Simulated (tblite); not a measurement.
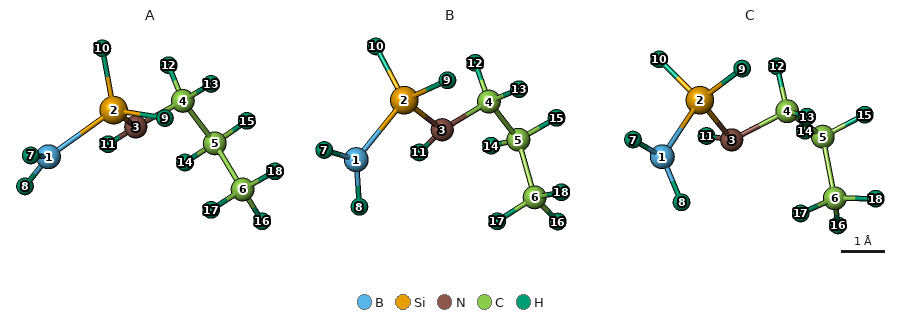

3 geometries from one relaxation of C3H12BNSi, in shuffled order. The picture is a ball-and-stick view, seen from a free direction.

Theory: GFN2-xTB geometry optimisation, gas phase in tblite 0.8.0. 

Order the frames from highest to lowest energy.

C, B, A. They are steps 0, 69, 149, at +21.3 kcal/mol, +1.60 kcal/mol relative to the last. H8 moves most after the best rigid fit: 1.72 Å. Largest moves by element: H 1.72 Å, Si 0.55 Å, C 0.46 Å, B 0.42 Å, N 0.35 Å. Some distances before and after: Si2–N3 1.804 → 1.722 Å, N3–C4 1.484 → 1.440 Å, C6–H18 1.129 → 1.088 Å, Si2–H10 1.449 → 1.490 Å. Among the angles between lasting bonds that change: Si2–N3–C4 102.6° → 124.9°, Si2–N3–H11 108.7° → 119.6°, N3–Si2–H9 112.0° → 103.9°. Among other motions, groups turn about C5–C6 by about 35°, B1–Si2 by about 25°. Over 149 geometry steps the energy falls by 21.3 kcal/mol. Cost: 0.74 s on 1 thread of Arm Neoverse V2 (shared host).
